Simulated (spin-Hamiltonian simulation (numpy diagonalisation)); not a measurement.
# Angular dependence of the EPR lines of a spin-3/2 vacancy

Each point is a computed resonance of a vacancy with spin 3/2 at 9.4 GHz for one direction of the field in the xy plane; larger points absorb more strongly. Spin S = 3/2; g = 2.0025; D = 62.4 MHz; E = 6.24 MHz; A⊥(¹³C) = 35.5 MHz and A∥(¹³C) = 144 MHz.

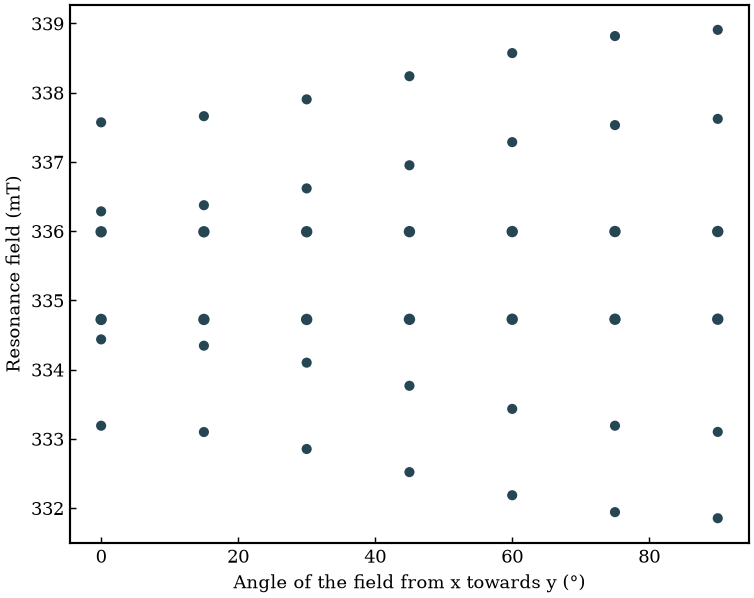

A spin of 3/2 has three allowed transitions in a strong field; where the zero-field splitting mixes the levels, further weak ones appear. With the field along x the lines run from 333.2 to 337.6 mT.
